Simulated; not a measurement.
# What SnO (model cell, started as layered BN type) distorts into, part 2 of 2

Aim: this structure of SnO (model cell, started as layered BN type) is to be tested for unstable modes, and one is followed downhill.

DFT PBE, scalar-relativistic, plane waves, PAW.

So far, highest frequency on the path or at a solved wavevector (cm⁻¹): step 2 (response at finite wavevector) 273. Also lowest frequency on the path (cm⁻¹): step 2 -288.

The structure was built from a prototype and need not be the compound's stable phase.

## (6) Relaxing from the distorted cell

Starting from the lowest point found, all atoms and the cell are let go, so that strain and other modes of the same symmetry can join in.

File input.yaml:

```yaml
crystal:
  lattice:
    - [-4.1730563351, 0.0, 0.0]
    - [0.0, 0.0, -5.2350607344]
    - [0.0, -7.2279455952, 0.0]
  atoms:
    - { symbol: Sn, position: [0.5, 0.7559693251, 0.1666666667] }
    - { symbol: Sn, position: [0.0, 0.7440306749, 0.6666666667] }
    - { symbol: Sn, position: [0.0, 0.2440306749, 0.3333333333] }
    - { symbol: Sn, position: [0.5, 0.2559693251, 0.8333333333] }
    - { symbol: O, position: [0.0, 0.8359588881, 0.3333333333] }
    - { symbol: O, position: [0.5, 0.6640411119, 0.8333333333] }
    - { symbol: O, position: [0.5, 0.1640411119, 0.1666666667] }
    - { symbol: O, position: [0.0, 0.3359588881, 0.6666666667] }
kpoints:
  mp_grid: { grid: [6, 6, 4] }
hamiltonian:
  xc: pbe
scf:
  occupations: { method: fixed }
output:
  forces: true
  stress: true
  eigenvalues: true
relax:
  adjacent_minimum: "off"
  f_tol: 0.002
  max_steps: 120
  cell: { stress_tol: 0.03 }
```

The run is started by

```sh
$ dft run input.yaml --threads 4 --pin off --max-ram 7168MiB --backend cpu --events-out ev --progress --plain --runs-dir out
```

Numbers of over 12 decimals in the logs are rounded to 6 here.

Log:

```text
[...]
Crystal: 8 atoms, lattice volume = 157.903 Å³
Basis set: ecut = 420 eV, 3077 PW (Γ), exchange–correlation on 60×72×100 points (8 copies of the dense FFT grid, shifted against one another)
Bands: 48, of which v1, the nominal top of the filled ones, is band 40 counted from 1 (39 counted from 0)
Symmetry: 8 space group operations
[...]
k-points: 48 of 144
[...]
SCF iter   1: F=—  HF=-26364.173174 eV  |F-HF|=—  |Δ(HF+E_count)|=         —  Δρ=4.15e-3  dr2=2.29e-2  ethr=1.77e-3  ⟨swp⟩=5.0  Hψ=7919  notcnv=0  defer=271
[...]
SCF iter   7: F=-26364.172992 eV  HF=-26364.172992 eV  |F-HF|=3.16e-8  |Δ(HF+E_count)|=   8.24e-7  Δρ=4.58e-6  dr2=4.43e-8  ethr=1.25e-10  ⟨swp⟩=10.3  Hψ=12300  notcnv=0
SCF 1 converged in 7 iterations: F = -26364.172992 eV  dr2 = 4.43e-8
[...]
relax step   1: F+E_penalty+E_count = -26364.17299232 eV  Δ(F+E_penalty+E_count) = +0.000e0 eV  max|allowed force component| = 3.841e-1 eV/Å  Δτ_max = 0.0000 Å  P = +1.363 GPa  Ω = 157.903 Å³  (7 SCF iters, dr2 threshold 1.00e-7 eV, accepted)
Crystal: 8 atoms, lattice volume = 162.735 Å³
Basis set: ecut = 420 eV, 3165 PW (Γ), exchange–correlation on 60×72×100 points (8 copies of the dense FFT grid, shifted against one another)
[...]
iter 1 solved again at ethr=1.10e-4 eV; its pass at ethr=3.10e-3 eV (dr2=8.81e-2 eV) is discarded
[...]
SCF iter   7: F=-26364.565358 eV  HF=-26364.565358 eV  |F-HF|=1.33e-7  |Δ(HF+E_count)|=   3.12e-6  Δρ=6.89e-6  dr2=9.78e-8  ethr=1.00e-9  ⟨swp⟩=12.7  Hψ=12598  notcnv=0
SCF 2 converged in 7 iterations: F = -26364.565358 eV  dr2 = 9.78e-8
[...]
relax step   2: F+E_penalty+E_count = -26364.56535793 eV  Δ(F+E_penalty+E_count) = -3.924e-1 eV  max|allowed force component| = 3.085e-1 eV/Å  Δτ_max = 0.0949 Å  P = -1.027 GPa  Ω = 162.735 Å³  energy of the carried Pulay correction = -1.017e-2 eV  (7 SCF iters, dr2 threshold 8.00e-7 eV, accepted)
Crystal: 8 atoms, lattice volume = 155.935 Å³
Basis set: ecut = 420 eV, 3049 PW (Γ), exchange–correlation on 60×72×100 points (8 copies of the dense FFT grid, shifted against one another)
[...]
SCF iter   7: F=-26364.973062 eV  HF=-26364.973062 eV  |F-HF|=1.43e-7  |Δ(HF+E_count)|=   8.70e-6  Δρ=1.57e-5  dr2=3.75e-7  ethr=1.00e-9  ⟨swp⟩=13.2  Hψ=13479  notcnv=0
SCF 3 converged in 7 iterations: F = -26364.973062 eV  dr2 = 3.75e-7
relax step   3: F+E_penalty+E_count = -26364.97306244 eV  Δ(F+E_penalty+E_count) = -4.077e-1 eV  max|allowed force component| = 3.534e-1 eV/Å  Δτ_max = 0.1902 Å  P = -1.670 GPa  Ω = 155.935 Å³  energy of the carried Pulay correction = +4.234e-3 eV  (7 SCF iters, dr2 threshold 8.00e-7 eV, accepted)
[... from here on, the SCF cycles and remarks between the steps are left out ...]
relax step   4: F+E_penalty+E_count = -26365.16522963 eV  Δ(F+E_penalty+E_count) = -1.922e-1 eV  max|allowed force component| = 1.511e-1 eV/Å  Δτ_max = 0.0928 Å  P = +0.978 GPa  Ω = 148.382 Å³  energy of the carried Pulay correction = +2.099e-2 eV  (7 SCF iters, dr2 threshold 8.00e-7 eV, accepted)
relax step   5: F+E_penalty+E_count = -26365.24742431 eV  Δ(F+E_penalty+E_count) = -8.219e-2 eV  max|allowed force component| = 1.681e-1 eV/Å  Δτ_max = 0.1634 Å  P = +0.260 GPa  Ω = 142.458 Å³  energy of the carried Pulay correction = +3.472e-2 eV  (7 SCF iters, dr2 threshold 8.00e-7 eV, accepted)
relax step   6: F+E_penalty+E_count = -26365.34568597 eV  Δ(F+E_penalty+E_count) = -9.826e-2 eV  max|allowed force component| = 1.171e-1 eV/Å  Δτ_max = 0.0347 Å  P = -0.254 GPa  Ω = 143.787 Å³  energy of the carried Pulay correction = +3.159e-2 eV  (7 SCF iters, dr2 threshold 8.00e-7 eV, accepted)
relax step   7: F+E_penalty+E_count = -26365.39109922 eV  Δ(F+E_penalty+E_count) = -4.541e-2 eV  max|allowed force component| = 7.346e-2 eV/Å  Δτ_max = 0.0439 Å  P = -0.182 GPa  Ω = 143.375 Å³  energy of the carried Pulay correction = +3.256e-2 eV  (6 SCF iters, dr2 threshold 8.00e-7 eV, accepted)
relax step   8: F+E_penalty+E_count = -26365.39785280 eV  Δ(F+E_penalty+E_count) = -6.754e-3 eV  max|allowed force component| = 5.154e-2 eV/Å  Δτ_max = 0.0275 Å  P = +0.473 GPa  Ω = 142.316 Å³  energy of the carried Pulay correction = +3.506e-2 eV  (6 SCF iters, dr2 threshold 8.00e-7 eV, accepted)
relax step   9: F+E_penalty+E_count = -26365.39954514 eV  Δ(F+E_penalty+E_count) = -1.692e-3 eV  max|allowed force component| = 6.282e-3 eV/Å  Δτ_max = 0.0037 Å  P = -0.027 GPa  Ω = 143.163 Å³  energy of the carried Pulay correction = +3.306e-2 eV  (6 SCF iters, dr2 threshold 8.00e-7 eV, accepted)
relax step  10: F+E_penalty+E_count = -26365.39963923 eV  Δ(F+E_penalty+E_count) = -9.409e-5 eV  max|allowed force component| = 2.335e-3 eV/Å  Δτ_max = 0.0021 Å  P = +0.018 GPa  Ω = 143.159 Å³  energy of the carried Pulay correction = +3.307e-2 eV  (6 SCF iters, dr2 threshold 8.35e-9 eV, accepted)
relax step  11: F+E_penalty+E_count = -26365.39925751 eV  Δ(F+E_penalty+E_count) = +3.817e-4 eV  max|allowed force component| = 1.128e-2 eV/Å  Δτ_max = 0.0026 Å  P = -0.060 GPa  Ω = 143.298 Å³  energy of the carried Pulay correction = +3.274e-2 eV  (7 SCF iters, dr2 threshold 3.41e-10 eV, rejected (line search))
relax step  12: F+E_penalty+E_count = -26365.39951698 eV  Δ(F+E_penalty+E_count) = +1.222e-4 eV  max|allowed force component| = 4.282e-4 eV/Å  Δτ_max = 0.0009 Å  P = -0.000 GPa  Ω = 143.215 Å³  energy of the carried Pulay correction = +3.294e-2 eV  (7 SCF iters, accepted)
relax step  13: F+E_penalty+E_count = -26365.42685637 eV  Δ(F+E_penalty+E_count) = -2.734e-2 eV  max|allowed force component| = 2.896e-3 eV/Å  Δτ_max = 0.0000 Å  P = +0.224 GPa  Ω = 143.215 Å³  stress off target by 5.61e-1 GPa  SCF on the basis re-selected at this cell (its energy is not comparable with the rows above)  (7 SCF iters)
relax step  14: F+E_penalty+E_count = -26365.43257827 eV  Δ(F+E_penalty+E_count) = -5.722e-3 eV  max|allowed force component| = 4.130e-3 eV/Å  Δτ_max = 0.0110 Å  P = +0.096 GPa  Ω = 143.425 Å³  energy of the carried Pulay correction = +2.187e-5 eV  (6 SCF iters, dr2 threshold 7.86e-7 eV, accepted)
relax step  15: F+E_penalty+E_count = -26365.43210159 eV  Δ(F+E_penalty+E_count) = +4.767e-4 eV  max|allowed force component| = 5.911e-3 eV/Å  Δτ_max = 0.0045 Å  P = -0.009 GPa  Ω = 143.842 Å³  energy of the carried Pulay correction = -8.418e-4 eV  (6 SCF iters, dr2 threshold 8.51e-8 eV, accepted)
relax step  16: F+E_penalty+E_count = -26365.43234756 eV  Δ(F+E_penalty+E_count) = -2.460e-4 eV  max|allowed force component| = 8.128e-4 eV/Å  Δτ_max = 0.0014 Å  P = +0.003 GPa  Ω = 143.754 Å³  energy of the carried Pulay correction = -6.198e-4 eV  (6 SCF iters, dr2 threshold 2.18e-9 eV, accepted)
relax step  17: F+E_penalty+E_count = -26365.43404408 eV  Δ(F+E_penalty+E_count) = -1.697e-3 eV  max|allowed force component| = 9.000e-4 eV/Å  Δτ_max = 0.0000 Å  P = +0.021 GPa  Ω = 143.754 Å³  stress off target by 9.70e-2 GPa  SCF on the basis re-selected at this cell (its energy is not comparable with the rows above)  (6 SCF iters)
relax step  18: F+E_penalty+E_count = -26365.43427059 eV  Δ(F+E_penalty+E_count) = -2.265e-4 eV  max|allowed force component| = 3.033e-3 eV/Å  Δτ_max = 0.0027 Å  P = +0.029 GPa  Ω = 143.783 Å³  energy of the carried Pulay correction = +5.617e-5 eV  (6 SCF iters, dr2 threshold 2.35e-8 eV, accepted)
relax step  19: F+E_penalty+E_count = -26365.43401515 eV  Δ(F+E_penalty+E_count) = +2.554e-4 eV  max|allowed force component| = 1.215e-2 eV/Å  Δτ_max = 0.0035 Å  P = -0.079 GPa  Ω = 143.868 Å³  energy of the carried Pulay correction = -1.402e-4 eV  (6 SCF iters, dr2 threshold 2.65e-9 eV, rejected (line search))
relax step  20: F+E_penalty+E_count = -26365.43417230 eV  Δ(F+E_penalty+E_count) = +9.829e-5 eV  max|allowed force component| = 3.628e-4 eV/Å  Δτ_max = 0.0008 Å  P = +0.001 GPa  Ω = 143.830 Å³  energy of the carried Pulay correction = -5.039e-5 eV  (7 SCF iters, accepted)
[...]
SCF iter   5: F=-26365.434294 eV  HF=-26365.434294 eV  |F-HF|=7.28e-12  |Δ(HF+E_count)|=  7.28e-12  Δρ=2.04e-7  dr2=2.69e-11  ethr=1.00e-12  ⟨swp⟩=13.5  Hψ=13651  notcnv=0
SCF 21 converged in 5 iterations: F = -26365.434294 eV  dr2 = 2.69e-11
relax step  21: F+E_penalty+E_count = -26365.43429397 eV  Δ(F+E_penalty+E_count) = -1.217e-4 eV  max|allowed force component| = 3.644e-4 eV/Å  Δτ_max = 0.0000 Å  P = +0.001 GPa  Ω = 143.830 Å³  stress off target by 1.72e-2 GPa  SCF on the basis re-selected at this cell (its energy is not comparable with the rows above)  (5 SCF iters)
[...]
SCF converged after 5 iterations
Free energy (F): -26365.434294 eV
[...]
Internal energy: -26365.434294 eV  (E = F + TS)
E sigma→0 (E₀):  -26365.434294 eV
Fermi energy:    8.649039 eV
[...]
--- Forces (eV/Å), atoms counted from 1 ---
  atom   1  Sn     0.00000000     0.00021715    -0.00002770
  atom   2  Sn    -0.00000000     0.00021715     0.00002770
  atom   3  Sn    -0.00000000    -0.00021715     0.00002770
  atom   4  Sn    -0.00000000    -0.00021715    -0.00002770
  atom   5  O      0.00000000    -0.00036440    -0.00027308
  atom   6  O     -0.00000000    -0.00036440     0.00027308
  atom   7  O     -0.00000000     0.00036440     0.00027308
  atom   8  O      0.00000000     0.00036440    -0.00027308
  max |Σ_I F_I| component: 3.47e-18 eV/Å
--- Stress (GPa, compression-positive) ---
        0.017220       0.000000       0.000000
        0.000000      -0.013114       0.000000
        0.000000       0.000000      -0.000068
  P = ⅓ Tr σ = 0.0013 GPa (0.013 kbar)
--- Band table (eV; the first three rows and the last of 48) ---
  k-point 0: bands = [... 36 lower, 6.2514, 7.6186, 7.9438, 8.5468, 11.2655, 12.0939, 12.5955, 12.9082, ... 4 higher]
  k-point 1: bands = [... 36 lower, 6.2975, 7.7564, 7.9493, 8.6490, 10.7698, 12.5180, 12.6044, 12.7093, ... 4 higher]
  k-point 2: bands = [... 36 lower, 7.2657, 7.2657, 8.4609, 8.4609, 10.9764, 10.9764, 12.6539, 12.6539, ... 4 higher]
  k-point 47: bands = [... 36 lower, 8.3101, 8.3101, 8.3101, 8.3101, 10.6612, 10.6612, 10.6612, 10.6612, ... 4 higher]
--- Relaxed structure (18 steps of the walk, 16 accepted, 3 SCFs on fresh bases) ---
  F+E_penalty+E_count = -26365.43429397 eV   max|allowed force component| = 3.644e-4 eV/Å   (the final SCF, on the basis selected at the relaxed cell)
  cell:  # Å, volume = 143.8298 Å³
    - [-4.557207, 0.0, 0.0]
    - [0.0, 0.0, -5.474303]
    - [0.0, -5.765292, 0.0]
  atoms:
    - { symbol: Sn, position: [0.500000, 0.746643, 0.233468] }
    - { symbol: Sn, position: [0, 0.753357, 0.733468] }
    - { symbol: Sn, position: [0, 0.253357, 0.266532] }
    - { symbol: Sn, position: [0.500000, 0.246643, 0.766532] }
    - { symbol: O, position: [0, 0.879798, 0.367669] }
    - { symbol: O, position: [0.500000, 0.620202, 0.867669] }
    - { symbol: O, position: [0.500000, 0.120202, 0.132331] }
    - { symbol: O, position: [0, 0.379798, 0.632331] }
```

It took 2 min on 4 threads of Arm Neoverse V2, shared host; peak memory 0.66 GiB; 7.8 min of CPU time.

Relaxation path:

```
step  energy less that of the first step (eV)  largest force component (eV/Å)  pressure (GPa)  volume (Å³)
   1                                   0.0000                          0.3841            1.36       157.90
   2                                  -0.3924                          0.3085           -1.03       162.74
   3                                  -0.8001                          0.3534           -1.67       155.94
   4                                  -0.9922                          0.1511            0.98       148.38
   5                                  -1.0744                          0.1681            0.26       142.46
   6                                  -1.1727                          0.1171           -0.25       143.79
   7                                  -1.2181                          0.0735           -0.18       143.37
   8                                  -1.2249                          0.0515            0.47       142.32
   9                                  -1.2266                          0.0063           -0.03       143.16
  10                                  -1.2266                          0.0023            0.02       143.16
  11                                  -1.2263                          0.0113           -0.06       143.30
  12                                  -1.2265                          0.0004            0.00       143.21
 13*                                  -1.2539                          0.0029            0.22       143.21
  14                                  -1.2596                          0.0041            0.10       143.42
  15                                  -1.2591                          0.0059           -0.01       143.84
  16                                  -1.2594                          0.0008            0.00       143.75
 17*                                  -1.2611                          0.0009            0.02       143.75
  18                                  -1.2613                          0.0030            0.03       143.78
  19                                  -1.2610                          0.0122           -0.08       143.87
  20                                  -1.2612                          0.0004            0.00       143.83
 21*                                  -1.2613                          0.0004            0.00       143.83
```

Relaxation steps marked * repeat the geometry before them on a plane-wave basis chosen anew for their cell, so energy and pressure can jump there. Relaxation steps 11, 19 were tried and not accepted.

The run keeps the 8 symmetry operations that it works with, so distortions that break them were not tested.

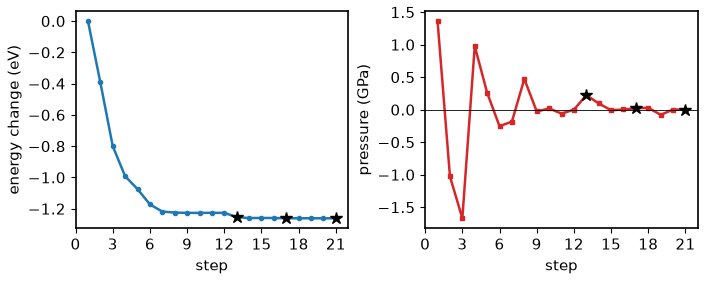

Energy and pressure along the relaxation. Stars mark steps on a basis chosen anew.

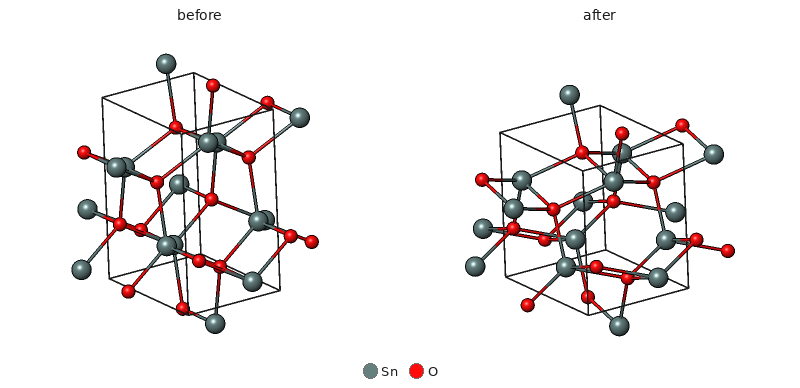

The structure before and after the relaxation, drawn at the same scale.

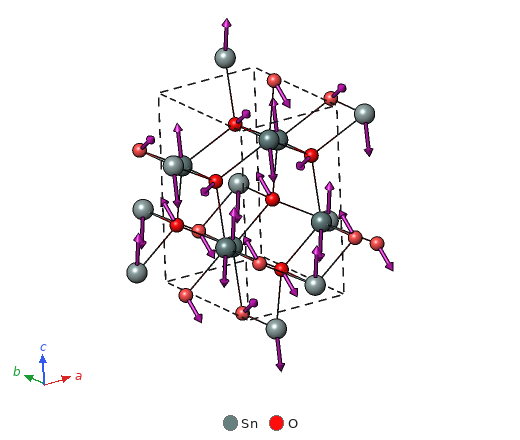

Displacements in the relaxation, exaggerated, measured against the changing cell; the longest in the cell stands for 0.39 Å. Some periodic images of atoms are drawn too.

```
     cell as run  before  after   change
           a (Å)   4.173  4.557   +9.2 %
           b (Å)   5.235  5.474   +4.6 %
           c (Å)   7.228  5.765  -20.2 %
volume (Å³/atom)   19.74  17.98   -8.9 %
```

The atoms that moved most (Å, as changes of fractional coordinates times the final cell):

```
atom     dx      dy      dz  length
 Sn1  0.000  -0.385   0.051   0.388
 Sn4  0.000   0.385   0.051   0.388
 Sn2  0.000  -0.385  -0.051   0.388
 Sn3  0.000   0.385  -0.051   0.388
  O8  0.000   0.198  -0.240   0.311
  O6  0.000  -0.198   0.240   0.311
  O7  0.000   0.198   0.240   0.311
  O5  0.000  -0.198  -0.240   0.311
```

This step gave:

```
pressure          : 0.001346 GPa
gap on the k-mesh : 1.350 eV
volume per atom   : 17.98 Å³
```

The distorted start has space group Pnma; the relaxation ends in Pnma.

## (7) The new phase in its own primitive cell

The relaxed structure is symmetrised, reduced to its primitive cell and relaxed tightly, as its phonons need.

File input.yaml:

```yaml
crystal:
  lattice:
    - [5.4743034449, 0.0, 0.0]
    - [0.0, 4.5572070784, 0.0]
    - [0.0, 0.0, 5.7652920057]
  atoms:
    - { symbol: Sn, position: [0.7466427592, 0.25, 0.5165321387] }
    - { symbol: Sn, position: [0.7533572408, 0.75, 0.0165321387] }
    - { symbol: Sn, position: [0.2533572408, 0.75, 0.4834678613] }
    - { symbol: Sn, position: [0.2466427592, 0.25, 0.9834678613] }
    - { symbol: O, position: [0.8797979812, 0.75, 0.3823308566] }
    - { symbol: O, position: [0.6202020188, 0.25, 0.8823308566] }
    - { symbol: O, position: [0.1202020188, 0.25, 0.6176691434] }
    - { symbol: O, position: [0.3797979812, 0.75, 0.1176691434] }
kpoints:
  mp_grid: { grid: [4, 6, 4] }
hamiltonian:
  xc: pbe
scf:
  occupations: { method: fixed }
output:
  forces: true
  stress: true
  eigenvalues: true
relax:
  adjacent_minimum: "off"
  f_tol: 0.001
  max_steps: 60
  cell: { stress_tol: 0.01 }
```

Log:

```text
[...]
Crystal: 8 atoms, lattice volume = 143.830 Å³
Basis set: ecut = 420 eV, 2827 PW (Γ), exchange–correlation on 80×64×80 points (8 copies of the dense FFT grid, shifted against one another)
Bands: 48, of which v1, the nominal top of the filled ones, is band 40 counted from 1 (39 counted from 0)
Symmetry: 8 space group operations
[...]
k-points: 36 of 96
[...]
atoms:
    - { symbol: Sn, position: [0.746706, 0.250000, 0.516503] }
    - { symbol: Sn, position: [0.753294, 0.750000, 0.016503] }
    - { symbol: Sn, position: [0.253294, 0.750000, 0.483497] }
    - { symbol: Sn, position: [0.246706, 0.250000, 0.983497] }
    - { symbol: O, position: [0.879690, 0.750000, 0.382388] }
    - { symbol: O, position: [0.620310, 0.250000, 0.882388] }
    - { symbol: O, position: [0.120310, 0.250000, 0.617612] }
    - { symbol: O, position: [0.379690, 0.750000, 0.117612] }
[key lines of the parts left out:]
SCF converged after 5 iterations
Free energy (F): -26365.434288 eV
Fermi energy:    8.645279 eV
P = ⅓ Tr σ = 0.0047 GPa (0.047 kbar)
```

Run time: 19 s. Hardware: 4 threads; peak memory 0.59 GiB.

Little changed from the start: no atom moved by 0.005 Å and no cell edge by 0.1 %.

A gap read on the k-mesh alone can miss the band edges.

Numbers from this step:

```
pressure           : 0.004669 GPa
gap on the k-mesh  : 1.351 eV
direct gap on mesh : 1.517 eV
```

The largest force component left is 0.56 meV/Å and the pressure is 0.005 GPa, within the tolerances set. The cell now holds 17.98 Å³/atom.

## (8) The phases reached

The phases reached along the modes that were followed are set side by side.

Energies are those of the first relaxation, on the mesh of the frozen mode; space group, volume and gap are those of the last relaxation. Phases, by row:

```
             mode frozen in  space group  energy from parent (meV/atom)  volume (Å³/atom)  gap on mesh (eV)  lowest zone-centre optical mode (cm⁻¹)  largest shift (Å)
                     parent     P6_3/mmc                              0             19.74             0.684                                       –                  –
   q = (0, 0, 0), 288i cm⁻¹        P-3m1                         -311.1             22.21             1.422                                      84              0.919
q = (0, -0.5, 0), 277i cm⁻¹         Pnma                         -283.3             17.98             1.351                                       –              0.738
```

## (9) What came out

```yaml
unstable_mode_of_the_parent: q = (0, -0.5, 0), 277i cm⁻¹
depth_at_the_lowest_point_sampled: 126 meV/atom
largest_atomic_shift_at_that_point: 0.45 Å
space_group_reached_within_0p01_a: Pnma
energy_gained_over_the_parent_first_relaxation_on_the_mesh_of_the_frozen_mode: 283 meV/atom
volume_per_atom_phase_reached: 18.0 Å³
gap_on_the_k_mesh_phase_reached: 1.35 eV
```

**Reading.** Along this mode the structure falls into Pnma, 283 meV/atom below the parent. At the parent's cell the well is 125.6 meV/atom deep on the steps tried, with its lowest point at a shift of 0.45 Å. Relaxing atoms and cell changes the gain by +157.66 meV/atom against the lowest step (energies at zero smearing). The modes of the phase reached were not computed on this path. Of the 2 patterns followed to their end from this parent, this one ends 27.8 meV/atom above the lowest, P-3m1. Each path keeps the symmetry of its pattern, so a lower phase may lie along a pattern not tried. The q mesh stands for a supercell only 8.3 Å across, so branches between the solved wavevectors are rough. Where the field response was not run the interpolation lacks the dipole term, so the LO-TO splitting is missing from branches, density of states and sums. Spin-orbit coupling is left out, which can matter for the heavy elements here. The starting cell was built on a prototype and not taken from a measurement, so the phase need not exist.

[Logs are printed without paths, hosts, clocks, repeated set-up lines and the standing remarks that a program may print on its own settings, such as how far it seeks lower states.]

[Hosts, paths, dates, database ids (printed as entryN), source tags and the programs' standing remarks are cut or masked in the printed files.]
